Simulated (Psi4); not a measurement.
**GeH4 (germane) at HSE06/def2-TZVP**

Aim: the vertical singlet–triplet gap of GeH4 (germane) at HSE06/def2-TZVP, from 2 runs. 

The results are computed with Psi4 1.11.

3 further runs of the same task are left out: 2 that didn't finish, 1 set aside as unsound or not needed.

### Step 1. Starting point

GeH4 has 5 atoms, charge 0, and is taken as a singlet. As SMILES, `[GeH4]`. The coordinates come from a PBE0-D4/def2-TZVP relaxation.

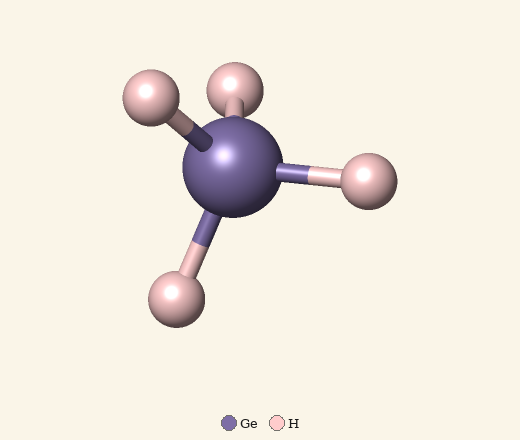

Viewed from a chosen angle; germanium purple, hydrogen pink.

### Step 2. Energy and forces at HSE06/def2-TZVP

Contents of geh4.json:

```json
{
  "schema_name": "qcschema_input",
  "schema_version": 1,
  "molecule": {
    "schema_name": "qcschema_molecule",
    "schema_version": 2,
    "symbols": ["Ge", "H", "H", "H", "H"],
    "geometry": [0.00018897, 0.00018897, 0.0, 2.16959456, -1.42919987, 1.2861476, -2.34099272, -0.05669178, 1.70869036, -0.62209784, -1.26441575, -2.53336684, 0.79330703, 2.7503074, -0.46128215],
    "molecular_charge": 0,
    "molecular_multiplicity": 1,
    "fix_symmetry": "c1",
    "fix_com": true,
    "fix_orientation": true
  },
  "driver": "gradient",
  "model": {
    "method": "hse06",
    "basis": "def2-TZVP"
  },
  "keywords": {
    "puream": true,
    "e_convergence": 1e-09,
    "d_convergence": 1e-08,
    "scf_type": "pk",
    "dft_radial_points": 99,
    "dft_spherical_points": 590,
    "scf_properties": ["WIBERG_LOWDIN_INDICES", "MAYER_INDICES", "MULLIKEN_CHARGES"]
  }
}
```

Started as:

```bash
psi4 --qcschema geh4.json -n 1 --memory 1600MB
```

stdout:

```text
[...]
  Running in c1 symmetry.
[...]
  Nuclear repulsion =   45.420424253290960
[...]
  Multiplicity = 1
[...]
  Nalpha       = 18
  Nbeta        = 18
[...]
    Number of basis functions: 72
[...]
   @RKS iter   1: -2077.34346129719506   -1.45377e+00   4.40228e-02 DIIS/ADIIS
[...]
   @RKS iter   9: -2079.11276998606718   -2.27374e-12   2.24055e-09 DIIS
[...]
    Orbital Energies [Eh]
    ---------------------
    Doubly Occupied:
       1A   -399.082755     2A    -49.895291     3A    -44.368243
       4A    -44.368242     5A    -44.368242     6A     -6.265390
       7A     -4.417367     8A     -4.417367     9A     -4.417366
      10A     -1.212724    11A     -1.212723    12A     -1.212722
      13A     -1.210013    14A     -1.210012    15A     -0.562490
      16A     -0.340104    17A     -0.340079    18A     -0.340068
[...]
  @RKS Final Energy: -2079.11276998606718
   => Energetics <=
    Nuclear Repulsion Energy =             45.4204242532909603
    One-Electron Energy =               -2987.5655208125499485
    Two-Electron Energy =                 924.1181179505663295
    DFT Exchange-Correlation Energy =     -61.0857913773745693
    Empirical Dispersion Energy =           0.0000000000000000
    VV10 Nonlocal Energy =                  0.0000000000000000
    Total Energy =                      -2079.1127699860671783
[...]
 Multipole Moments:
 ------------------------------------------------------------------------------------
     Multipole            Electronic (a.u.)      Nuclear  (a.u.)        Total (a.u.)
 ------------------------------------------------------------------------------------
 L = 1.  Multiply by 2.5417464519 to convert [e a0] to [Debye]
 Dipole X            :         -0.0056823            0.0058581            0.0001758
 Dipole Y            :         -0.0059271            0.0060470            0.0001199
 Dipole Z            :         -0.0002095            0.0001890           -0.0000205
 Magnitude           :                                                    0.0002138
[...]
  Mulliken Charges: (a.u.)
   Center  Symbol    Alpha    Beta     Spin     Total
       1    GE    16.01148 16.01148  0.00000 -0.02295
       2     H     0.49713  0.49713  0.00000  0.00575
       3     H     0.49714  0.49714  0.00000  0.00573
       4     H     0.49713  0.49713  0.00000  0.00573
       5     H     0.49713  0.49713  0.00000  0.00575
   Total alpha = 18.00000, Total beta = 18.00000, Total charge = -0.00000
  Mayer Bond Indices:
[...]
  -Total Gradient:
     Atom            X                  Y                   Z
    ------   -----------------  -----------------  -----------------
       1        0.000020760018    -0.000007062620     0.000014513976
       2       -0.000087897435     0.000040288228    -0.000044233032
       3        0.000079625858    -0.000005029124    -0.000059363430
       4        0.000012411743     0.000028008904     0.000078914521
       5       -0.000024631523    -0.000055117938     0.000011265696
[...]
```

The result, in JSON:

```text
{
 "driver": "gradient",
 "model": {
  "method": "hse06",
  "basis": "def2-TZVP"
 },
 "success": true,
 "return_result": [2.0760018423690048e-05, -7.062620138302791e-06, 1.4513976317385801e-05, -8.789743450446363e-05, 4.028822835424467e-05, -4.423303169519971e-05, 7.962585777947229e-05, -5.029124427026986e-06, -5.9363430414086094e-05, 1.241174332105438e-05, 2.8008903860579637e-05, 7.891452074458571e-05, -2.4631522971739483e-05, -5.5117938388471455e-05, 1.1265696210599474e-05],
 "properties": {
  "calcinfo_nbasis": 72,
  "calcinfo_nmo": 72,
  "calcinfo_nalpha": 18,
  "calcinfo_nbeta": 18,
  "calcinfo_natom": 5,
  "nuclear_repulsion_energy": 45.42042425329096,
  "return_energy": -2079.112769986067,
  "return_gradient": [2.0760018423690048e-05, -7.062620138302791e-06, 1.4513976317385801e-05, -8.789743450446363e-05, 4.028822835424467e-05, -4.423303169519971e-05, 7.962585777947229e-05, -5.029124427026986e-06, -5.9363430414086094e-05, 1.241174332105438e-05, 2.8008903860579637e-05, 7.891452074458571e-05, -2.4631522971739483e-05, -5.5117938388471455e-05, 1.1265696210599474e-05],
  "scf_one_electron_energy": -2987.56552081255,
  "scf_two_electron_energy": 924.1181179505663,
  "scf_xc_energy": -61.08579137737457,
  "scf_dipole_moment": [0.00017577932593693113, 0.00011993335045040743, -2.0493486441786057e-05],
  "scf_total_energy": -2079.112769986067,
  "scf_total_gradient": [2.0760018423690048e-05, -7.062620138302791e-06, 1.4513976317385801e-05, -8.789743450446363e-05, 4.028822835424467e-05, -4.423303169519971e-05, 7.962585777947229e-05, -5.029124427026986e-06, -5.9363430414086094e-05, 1.241174332105438e-05, 2.8008903860579637e-05, 7.891452074458571e-05, -2.4631522971739483e-05, -5.5117938388471455e-05, 1.1265696210599474e-05],
  "scf_iterations": 9
 }
}
```

Wall time 34 s (1 thread of AMD EPYC 7R43 (Zen 3), shared host); peak memory 0.86 GiB.

### Step 3. The triplet: the energy at UHSE06/def2-TZVP

Contents of input.in:

```
memory 1600 mb

molecule {
  0 3
  Ge
  H 1 1.534034
  H 1 1.534065 2 109.4623
  H 1 1.534104 2 109.46631 3 -119.97844
  H 1 1.534155 2 109.48738 3 120.00406
  symmetry c1
  no_reorient
  no_com
}

set {
  basis                def2-TZVP
  reference            uks
  puream               true
  e_convergence        1e-09
  d_convergence        1e-08
  scf_type             pk
  dft_radial_points    99
  dft_spherical_points 590
  maxiter              100
}

energy_value, wavefunction = energy("hse06", return_wfn=True)
oeprop(wavefunction, "WIBERG_LOWDIN_INDICES", "LOWDIN_CHARGES", "MULLIKEN_CHARGES")
```

Started as:

```bash
psi4 -i input.in -o input.out -n 1
```

input.out:

```text
[...]
  Running in c1 symmetry.
[...]
  Nuclear repulsion =   45.420429690593423
[...]
  Multiplicity = 3
[...]
  Nalpha       = 19
  Nbeta        = 17
[...]
    Number of basis functions: 72
[...]
   @UKS iter   1: -2077.15692056382295   -1.26723e+00   4.32246e-02 DIIS/ADIIS
[...]
   @UKS iter  19: -2078.81234842219465   -2.72848e-12   4.05649e-09 DIIS
[...]
   @S^2 Observed:                2.001929387E+00
[...]
    Orbital Energies [Eh]
    ---------------------
    Alpha Occupied:
       1A   -399.112925     2A    -49.926651     3A    -44.402307
       4A    -44.398058     5A    -44.398057     6A     -6.298100
       7A     -4.457471     8A     -4.445716     9A     -4.445715
      10A     -1.253620    11A     -1.246578    12A     -1.246575
      13A     -1.238255    14A     -1.238252    15A     -0.627589
      16A     -0.446166    17A     -0.368776    18A     -0.368760
      19A     -0.059672
    Alpha Virtual:
      20A      0.006675    21A      0.006697    22A      0.007716
      23A      0.131917    24A      0.131924    25A      0.136203
[...]
  @UKS Final Energy: -2078.81234842219465
   => Energetics <=
    Nuclear Repulsion Energy =             45.4204296905934228
    One-Electron Energy =               -2986.1554740323799706
    Two-Electron Energy =                 922.9784679769222748
    DFT Exchange-Correlation Energy =     -61.0557720573304010
    Empirical Dispersion Energy =           0.0000000000000000
    VV10 Nonlocal Energy =                  0.0000000000000000
    Total Energy =                      -2078.8123484221951003
[...]
 Multipole Moments:
 ------------------------------------------------------------------------------------
     Multipole            Electronic (a.u.)      Nuclear  (a.u.)        Total (a.u.)
 ------------------------------------------------------------------------------------
 L = 1.  Multiply by 2.5417464519 to convert [e a0] to [Debye]
 Dipole X            :          0.0002364           -0.0004491           -0.0002127
 Dipole Y            :          0.2595496            0.0004563            0.2600059
 Dipole Z            :         -0.0915873           -0.0001341           -0.0917214
 Magnitude           :                                                    0.2757098
[...]
  Mulliken Charges: (a.u.)
   Center  Symbol    Alpha    Beta     Spin     Total
       1    GE    16.42918 15.63847  0.79071 -0.06765
       2     H     0.51401  0.44273  0.07128  0.04326
       3     H     1.02863  0.03341  0.99521 -0.06204
       4     H     0.51400  0.44273  0.07127  0.04327
       5     H     0.51418  0.44265  0.07153  0.04316
   Total alpha = 19.00000, Total beta = 17.00000, Total charge =  0.00000
  Lowdin Charges: (a.u.)
   Center  Symbol    Alpha    Beta     Spin     Total
       1    GE    16.48405 15.43050  1.05355  0.08545
[...]
```

It took 60 s on 1 thread of AMD EPYC 7R43 (Zen 3), shared host; peak memory 0.86 GiB.

### Step 4. Summary of results

At HSE06/def2-TZVP:

```
                                        quantity           value
                           singlet: total energy  -2079.11277 Eh
                          singlet: dipole moment          0.00 D
                            singlet: HOMO energy        -9.25 eV
                            singlet: LUMO energy         0.68 eV
                          singlet: HOMO–LUMO gap         9.93 eV
               singlet: largest force on an atom      0.005 eV/Å
                           triplet: total energy  -2078.81235 Eh
                          triplet: dipole moment          0.70 D
     triplet: HOMO energy (highest over α and β)        -1.62 eV
                                   triplet: ⟨S²⟩           2.002
vertical energy of the triplet above the singlet        8.175 eV
```

What this shows: At this shape the triplet lies 8.17 eV (789 kJ/mol) above the singlet.
